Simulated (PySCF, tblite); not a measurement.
# C₂H₁₂Ge₂OSi: geometry, infrared bands and NMR shifts

Aim: predict the infrared bands and NMR shifts of C₂H₁₂Ge₂OSi (`CC[O][Ge@H]([SiH3])[GeH3]`).

The runs use tblite 0.8.0 and PySCF 2.14.0, with density-fitted response routines of our own; the level of theory stands in each step. All values are computed, except where a source is named. Atoms are numbered from 0 throughout.

## Step 1: The molecule as given

18 atoms, charge 0, multiplicity 1; geometry from: force field or distance geometry start.

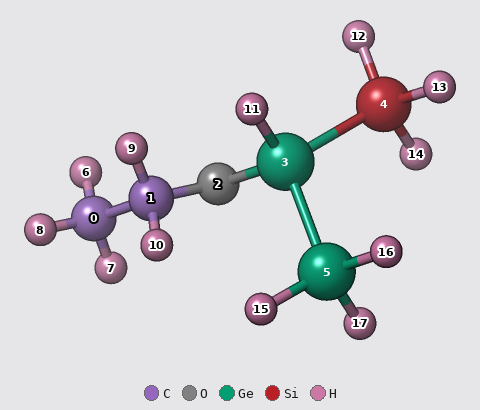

As it starts; carbon purple, oxygen grey, germanium teal, silicon red, hydrogen pink, atoms numbered.

## Step 2: Geometry optimisation with GFN2-xTB

Job settings and geometry (Å):

```
{"job": {"kind": "relax", "xc": "GFN2-xTB", "basis": "xTB"}, "charge": 0, "multiplicity": 1}
C     -2.999400    -0.708400    -0.150400
C     -1.569400    -0.756000     0.316100
O     -0.896400     0.413900    -0.062400
Ge     0.803000     0.314100     0.482600
Si     1.749600     2.413100     0.461700
Ge     2.033300    -1.123400    -0.981500
H     -3.522600     0.173000     0.296000
H     -3.034400    -0.614700    -1.252200
H     -3.534500    -1.635000     0.156500
H     -1.572100    -0.860900     1.439600
H     -1.086400    -1.656800    -0.133100
H      0.865000    -0.253900     1.938600
H      0.995600     3.304900     1.364100
H      3.153900     2.327100     0.895600
H      1.699400     2.953700    -0.914200
H      1.418700    -2.543200    -0.940900
H      3.516000    -1.182400    -0.509000
H      1.971800    -0.558800    -2.418800
```

Launch:

```bash
OMP_NUM_THREADS=1 python probes_run.py task.json out
```

One launch serves the whole session: the jobs run in the order shown.

The program printed:

```text
step      E/eV     max force
  0    -545.88860    1.138
  1    -545.97750    0.675
  2    -546.06048    0.561
  3    -546.09321    0.441
  4    -546.14110    0.446
  5    -546.16418    0.368
  6    -546.18693    0.296
  7    -546.20005    0.251
  8    -546.21489    0.349
  9    -546.22834    0.322
 10    -546.23950    0.259
 11    -546.24700    0.223
 12    -546.25268    0.196
 13    -546.25746    0.178
 14    -546.26116    0.144
 15    -546.26387    0.157
 16    -546.26605    0.136
 17    -546.26790    0.121
 18    -546.26950    0.086
 19    -546.27093    0.092
 20    -546.27240    0.105
 21    -546.27424    0.133
 22    -546.27670    0.128
 23    -546.27993    0.144
 24    -546.28390    0.156
 25    -546.28817    0.191
 26    -546.29204    0.195
 27    -546.29516    0.176
 28    -546.29801    0.170
 29    -546.30143    0.133
 30    -546.30557    0.191
 31    -546.30958    0.168
 32    -546.31270    0.131
 33    -546.31515    0.123
 34    -546.31708    0.108
 35    -546.31902    0.123
 36    -546.32148    0.151
 37    -546.32436    0.132
 38    -546.32703    0.116
 39    -546.32906    0.102
 40    -546.33075    0.114
 41    -546.33258    0.126
 42    -546.33451    0.106
 43    -546.33624    0.118
 44    -546.33768    0.120
 45    -546.33916    0.112
 46    -546.34085    0.101
 47    -546.34227    0.093
 48    -546.34313    0.063
 49    -546.34388    0.065
 50    -546.34463    0.087
 51    -546.34549    0.102
 52    -546.34645    0.100
 53    -546.34753    0.094
 54    -546.34863    0.092
 55    -546.34951    0.079
 56    -546.35007    0.058
 57    -546.35042    0.046
 58    -546.35066    0.037
 59    -546.35086    0.032
 60    -546.35103    0.036
 61    -546.35118    0.042
 62    -546.35133    0.042
 63    -546.35147    0.033
 64    -546.35160    0.026
 65    -546.35173    0.028
 66    -546.35188    0.037
 67    -546.35205    0.040
 68    -546.35220    0.032
 69    -546.35231    0.020
 70    -546.35238    0.017
 71    -546.35242    0.016
 72    -546.35247    0.020
 73    -546.35253    0.022
 74    -546.35260    0.019
 75    -546.35265    0.017
 76    -546.35269    0.015
 77    -546.35272    0.012
 78    -546.35274    0.013
 79    -546.35277    0.013
 80    -546.35281    0.019
 81    -546.35287    0.029
 82    -546.35296    0.033
 83    -546.35307    0.028
 84    -546.35317    0.021
 85    -546.35324    0.019
 86    -546.35330    0.022
 87    -546.35335    0.019
 88    -546.35341    0.017
 89    -546.35348    0.022
 90    -546.35357    0.027
 91    -546.35372    0.038
 92    -546.35395    0.044
 93    -546.35425    0.037
 94    -546.35451    0.039
 95    -546.35471    0.038
 96    -546.35492    0.033
 97    -546.35520    0.045
 98    -546.35552    0.055
 99    -546.35592    0.041
100    -546.35634    0.037
101    -546.35660    0.034
102    -546.35698    0.045
103    -546.35734    0.040
104    -546.35744    0.051
105    -546.35773    0.044
106    -546.35784    0.026
107    -546.35800    0.022
108    -546.35810    0.021
109    -546.35820    0.021
110    -546.35830    0.023
111    -546.35843    0.025
112    -546.35856    0.027
113    -546.35868    0.025
114    -546.35878    0.022
115    -546.35884    0.018
116    -546.35890    0.021
117    -546.35897    0.023
118    -546.35906    0.025
119    -546.35922    0.034
120    -546.35948    0.040
121    -546.35986    0.046
122    -546.36030    0.051
123    -546.36072    0.061
124    -546.36103    0.061
125    -546.36143    0.043
126    -546.36179    0.034
127    -546.36203    0.034
128    -546.36229    0.035
129    -546.36258    0.038
130    -546.36295    0.045
131    -546.36334    0.043
132    -546.36365    0.046
133    -546.36389    0.042
134    -546.36404    0.029
135    -546.36413    0.021
136    -546.36419    0.029
137    -546.36425    0.027
138    -546.36436    0.021
139    -546.36442    0.017
140    -546.36447    0.012
141    -546.36450    0.012
142    -546.36452    0.010
```

Step by step: (not every step is listed)

| step | energy from step 0 (eV) | largest force (eV/Å) |
| --- | --- | --- |
| 0 | 0.0000 | 1.1384 |
| 1 | -0.0889 | 0.6747 |
| 2 | -0.1719 | 0.5608 |
| 3 | -0.2046 | 0.4412 |
| 4 | -0.2525 | 0.4463 |
| 5 | -0.2756 | 0.3679 |
| 6 | -0.2983 | 0.2960 |
| 7 | -0.3115 | 0.2508 |
| 8 | -0.3263 | 0.3488 |
| 20 | -0.3838 | 0.1046 |
| 32 | -0.4241 | 0.1314 |
| 44 | -0.4491 | 0.1204 |
| 56 | -0.4615 | 0.0580 |
| 68 | -0.4636 | 0.0321 |
| 80 | -0.4642 | 0.0191 |
| 92 | -0.4654 | 0.0441 |
| 104 | -0.4688 | 0.0514 |
| 116 | -0.4703 | 0.0215 |
| 128 | -0.4737 | 0.0352 |
| 137 | -0.4756 | 0.0272 |
| 138 | -0.4758 | 0.0210 |
| 139 | -0.4758 | 0.0173 |
| 140 | -0.4759 | 0.0118 |
| 141 | -0.4759 | 0.0121 |
| 142 | -0.4759 | 0.0099 |

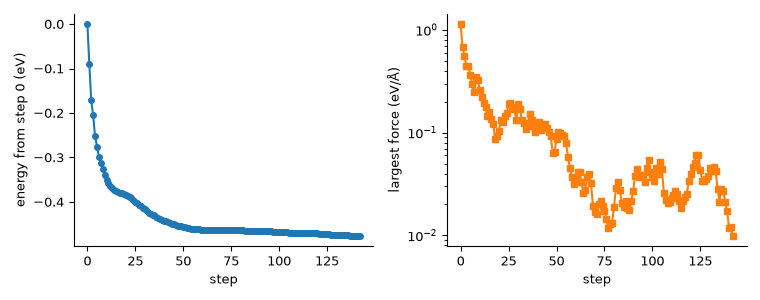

Energy and force, step by step.

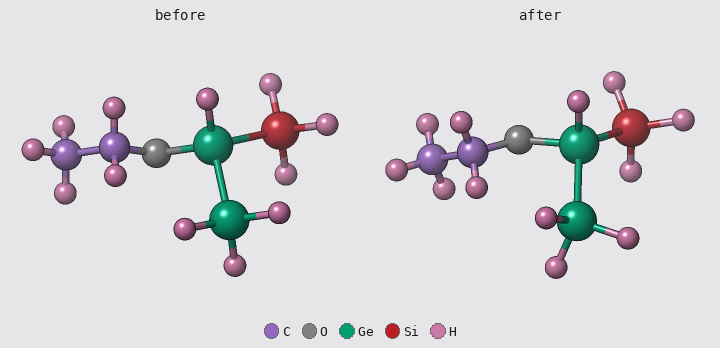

The geometry before (left) and after (right).

Distances of close pairs at the start and the end, largest changes first:

| bond | before (Å) | after (Å) | change (Å) |
| --- | --- | --- | --- |
| Ge3–Si4 | 2.303 | 2.357 | +0.054 |
| Ge5–H16 | 1.557 | 1.504 | -0.054 |
| Ge3–Ge5 | 2.392 | 2.434 | +0.042 |
| Ge5–H15 | 1.548 | 1.509 | -0.038 |
| Ge5–H17 | 1.545 | 1.509 | -0.037 |
| C0–H6 | 1.118 | 1.087 | -0.031 |
| C1–H9 | 1.128 | 1.098 | -0.031 |
| C0–H8 | 1.113 | 1.087 | -0.026 |

The final coordinates are the input of the step that follows.

## Step 3: Infrared spectrum with GFN2-xTB

Job settings and geometry (Å):

```
{"job": {"kind": "ir", "xc": "GFN2-xTB", "basis": "xTB"}, "charge": 0, "multiplicity": 1}
C     -2.839277    -0.432649    -0.263033
C     -1.476905    -0.833882     0.280292
O     -0.682163     0.315314     0.444033
Ge     1.095314     0.293349     0.626180
Si     1.492488     2.612838     0.502193
Ge     1.924334    -1.431465    -0.878009
H     -3.334181     0.234296     0.438371
H     -2.719545     0.089757    -1.208851
H     -3.454759    -1.315549    -0.415536
H     -1.593442    -1.348875     1.242778
H     -0.991621    -1.534773    -0.418007
H      1.328569    -0.327211     2.036408
H      0.604652     3.341182     1.405689
H      2.881705     2.888418     0.880674
H      1.293939     3.089247    -0.868811
H      1.703851    -2.855011    -0.427868
H      3.407951    -1.370167    -1.115248
H      1.350330    -1.408501    -2.272911
```

The program printed:

```text
mode    cm-1     km/mol
  1     -23.5      0.01
  2       6.0      0.05
  3      54.9      1.20
  4      62.2      0.68
  5      69.7      0.53
  6      89.9      0.07
  7     112.3      8.66
  8     197.0      1.15
  9     218.2      8.76
 10     237.9     13.26
 11     296.3     16.95
 12     334.3     26.30
 13     350.5      9.12
 14     377.3     16.71
 15     453.1     14.24
 16     465.3     40.83
 17     545.7    135.79
 18     597.4    771.98
 19     651.8    181.06
 20     764.0    427.91
 21     770.4    175.89
 22     776.5    259.36
 23     803.3    416.82
 24     830.5      3.56
 25     872.5    133.13
 26     879.6    130.94
 27     937.6     50.82
 28    1080.9     52.39
 29    1114.9     96.79
 30    1146.4     14.39
 31    1267.0      2.82
 32    1345.7     13.38
 33    1398.7     10.64
 34    1476.7      3.41
 35    1486.3      3.30
 36    1496.3      1.97
 37    1590.8    651.70
 38    1865.4    276.28
 39    1961.8    584.05
 40    1991.2    532.86
 41    2233.3    212.34
 42    2242.5    313.60
 43    2275.2    271.93
 44    2818.1     76.43
 45    2883.7     56.08
 46    3036.3     29.06
 47    3040.1     30.41
 48    3044.6     21.67
```

The strongest bands and the atoms that carry them (share of the mass-weighted mode):

| cm⁻¹ | km/mol | atoms |
| --- | --- | --- |
| 597 | 772.0 | H11 74 % |
| 764 | 427.9 | H14 36 %, H12 29 %, H13 21 % |
| 803 | 416.8 | H17 29 %, H15 27 %, H16 23 % |
| 1591 | 651.7 | H11 98 % |
| 1865 | 276.3 | H15 44 %, H17 37 %, H16 19 % |
| 1962 | 584.0 | H17 49 %, H15 48 % |
| 1991 | 532.9 | H16 79 %, H17 13 % |
| 2242 | 313.6 | H14 87 % |

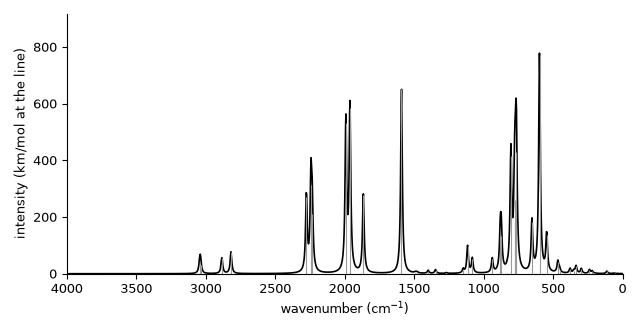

The infrared spectrum from these modes, unscaled. Lines are broadened to a width of 14 cm⁻¹ (Lorentzian).

## Step 4: NMR shieldings: PBE0/pcSseg-1

Settings changed since step 3:

```diff
@@ -1,2 +1,2 @@
-{"job": {"kind": "ir", "xc": "GFN2-xTB", "basis": "xTB"}, "charge": 0, "multiplicity": 1}
+{"job": {"kind": "nmr", "xc": "PBE0", "basis": "pcSseg-1"}, "charge": 0, "multiplicity": 1}
 C     -2.839277    -0.432649    -0.263033
```

Level: GIAO PBE0/pcSseg-1 NMR shielding, non-relativistic, gas phase.

The program printed:

```text
coarse grid: 66448 points
cycle   1  E = -4600.6895240178  dE = -1.056e+00  |g| = 1.371e+00  |ddm| = 3.844e+00
cycle   2  E = -4600.2855208093  dE =  4.040e-01  |g| = 1.922e+00  |ddm| = 2.246e+00
cycle   3  E = -4600.8237067696  dE = -5.382e-01  |g| = 4.553e-01  |ddm| = 1.944e+00
cycle   4  E = -4600.8611209437  dE = -3.741e-02  |g| = 9.213e-02  |ddm| = 3.735e-01
cycle   5  E = -4600.8620319444  dE = -9.110e-04  |g| = 2.273e-02  |ddm| = 8.981e-02
cycle   6  E = -4600.8621361633  dE = -1.042e-04  |g| = 5.984e-03  |ddm| = 2.912e-02
cycle   7  E = -4600.8621441031  dE = -7.940e-06  |g| = 1.372e-03  |ddm| = 5.277e-03
final grid: 136096 points
cycle   8  E = -4600.8621666009  dE =  8.385e-08  |g| = 1.756e-03  |ddm| = 3.547e-03
cycle   9  E = -4600.8621662286  dE =  3.723e-07  |g| = 2.341e-03  |ddm| = 3.328e-03
cycle  10  E = -4600.8621671590  dE = -9.304e-07  |g| = 2.846e-04  |ddm| = 1.896e-03
cycle  11  E = -4600.8621671747  dE = -1.565e-08  |g| = 3.194e-05  |ddm| = 2.200e-04
cycle  12  E = -4600.8621671748  dE = -1.874e-10  |g| = 4.058e-06  |ddm| = 3.792e-05
converged SCF energy = -4600.8621671748

GIAO shielding tensors (ppm)
atom      isotropic    diamagn.    paramagn.     s11        s22        s33       span
  0 C      165.299     247.666     -82.368    146.434    163.115    186.347     39.913
  1 C      116.815     245.505    -128.690     84.453    100.516    165.475     81.021
  2 O      313.300     406.450     -93.150    289.768    312.047    338.085     48.317
  3 Ge    1351.504    2758.735   -1407.232   1125.970   1266.620   1661.921    535.951
  4 Si     452.396     879.766    -427.370    433.919    452.861    470.410     36.491
  5 Ge    1689.041    2756.514   -1067.473   1626.402   1698.086   1742.636    116.234
  6 H       30.222      29.556       0.666     26.279     28.437     35.949      9.671
  7 H       30.381      30.856      -0.474     26.486     29.540     35.118      8.631
  8 H       30.786      28.126       2.660     26.580     27.735     38.041     11.461
  9 H       27.861      31.324      -3.463     22.901     27.220     33.462     10.561
 10 H       28.226      33.241      -5.015     21.430     30.680     32.567     11.137
 11 H       25.519      30.055      -4.536     19.855     21.053     35.648     15.793
 12 H       27.842      28.255      -0.413     23.832     25.832     33.861     10.030
 13 H       28.108      27.842       0.266     24.205     25.684     34.435     10.230
 14 H       27.918      28.405      -0.487     24.059     26.197     33.499      9.441
 15 H       27.932      29.634      -1.702     21.153     22.696     39.948     18.796
 16 H       28.540      29.175      -0.635     21.835     22.803     40.983     19.148
 17 H       28.176      29.956      -1.780     21.513     22.979     40.038     18.525
```

It took 38 s on 1 thread of AMD EPYC 7R43, shared host; peak memory 1.1 GiB.

The references, computed at this level on geometries of the same kind, shield at (ppm): ¹H TMS 31.72, ¹³C TMS 186.9, ²⁹Si TMS 349.2, ¹⁷O H2O 336.1, ⁷³Ge GeMe4 1331. Their shielding less the atom's gives the shift. The references are single molecules in the gas phase, so shifts against H2O, NH3, PH3, H3PO4 or CFCl3 are not on the usual liquid scales and can be off by tens of ppm. Atoms listed in one row are averaged.

| atoms | environment | σ (ppm) | δ (ppm) |
| --- | --- | --- | --- |
| C1 | sp3 CH2 bonded to O | 116.8 | 70.1 |
| C0 | methyl carbon | 165.3 | 21.6 |
| H11 | hydrogen on a germanium bonded to Ge, O, Si | 25.52 | 6.20 |
| H9 | hydrogen on an sp3 CH2 bonded to O | 27.86 | 3.86 |
| H12, H13, H14 | hydrogen on a silicon bonded to Ge | 27.96 | 3.76 |
| H15, H16, H17 | hydrogen on a germanium bonded to Ge | 28.22 | 3.50 |
| H10 | hydrogen on an sp3 CH2 bonded to O | 28.23 | 3.49 |
| H6, H7, H8 | hydrogen on a methyl carbon | 30.46 | 1.25 |
| O2 | oxygen bonded to C, Ge | 313.3 | 22.8 |
| Ge3 | germanium bonded to Ge, O, Si, H | 1352 | -21 |
| Ge5 | germanium bonded to Ge, 3 H | 1689 | -358 |
| Si4 | silicon bonded to Ge, 3 H | 452.4 | -103.2 |

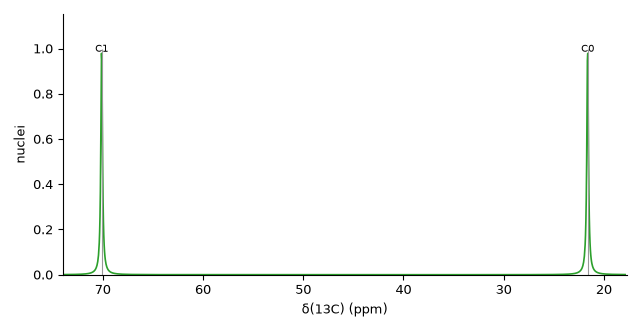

¹³C lines at the computed shifts, without couplings. Lines are broadened to a width of 0.19 ppm (Lorentzian).

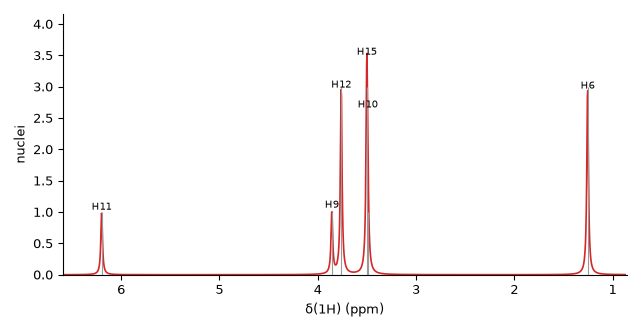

¹H lines at the computed shifts, without couplings. Lines are broadened to a width of 0.02 ppm (Lorentzian).

The run also stored atomic charges by several schemes (e):

| atoms | Mulliken | IAO | Hirshfeld | ESP fit |
| --- | --- | --- | --- | --- |
| C0 | -0.28 | -0.42 | -0.12 | -0.43 |
| C1 | 0.03 | -0.03 | 0.00 | 0.43 |
| O2 | -0.73 | -0.62 | -0.25 | -0.47 |
| Ge3 | 0.23 | 0.48 | 0.26 | 0.27 |
| Si4 | 0.41 | 0.34 | 0.24 | 0.23 |
| Ge5 | -0.06 | 0.16 | 0.19 | 0.05 |

Mulliken charges:

C0 -0.28; C1 0.03; O2 -0.73; Ge3 0.23; Si4 0.41; Ge5 -0.06; H6 0.12; H7 0.11; H8 0.11; H9 0.10; H10 0.11; H11 0.00; H12 -0.05; H13 -0.07; H14 -0.06; H15 0.01; H16 0.01; H17 0.01

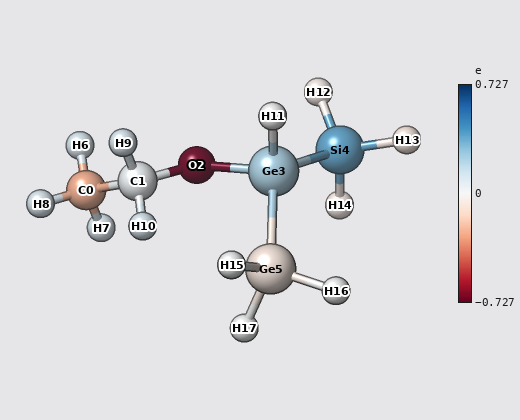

Mulliken charges, as colours on the atoms.

Mayer bond orders: C0–C1 1.07, C1–O2 0.91, O2–Ge3 0.78, Ge3–Si4 0.89, Ge3–Ge5 0.88.

## Step 5: What came out

| quantity | value |
| --- | --- |
| strongest single infrared mode (GFN2-xTB) | 597 cm⁻¹, 772 km/mol |
| zero-point energy (GFN2-xTB) | 75.1 kcal/mol |
| ¹³C shifts against TMS (PBE0/pcSseg-1) | 70.1, 21.6 ppm |
| ¹H shifts against TMS (PBE0/pcSseg-1, means over atoms taken as alike) | 6.20, 3.86, 3.76, 3.50, 3.49, 1.25 ppm |
| ¹⁷O shifts against H2O (PBE0/pcSseg-1) | 22.8 ppm |
| ⁷³Ge shifts against GeMe4 (PBE0/pcSseg-1) | -21, -358 ppm |
| ²⁹Si shifts against TMS (PBE0/pcSseg-1) | -103.2 ppm |

The optimisation took 142 steps and gained 0.476 eV; among the close pairs (by a distance rule), Ge3–Si4 changed most, from 2.303 to 2.357 Å. The lowest mode is imaginary (24i cm⁻¹), so the xTB geometry is not a minimum. The strongest single mode, at 597 cm⁻¹, moves mainly H11. Unscaled tight-binding wavenumbers are off by several per cent, some by more. Its intensities can rank the bands wrongly. The most deshielded carbon is C1 (sp3 CH2 bonded to O), at 70.1 ppm: deshielded by the electronegative neighbour. At PBE0/pcSseg-1: The largest span, 536 ppm, is at Ge3, where the paramagnetic term is -1407 ppm. Spin-orbit coupling is left out, which matters for shieldings and couplings at and beside the heavy atoms.
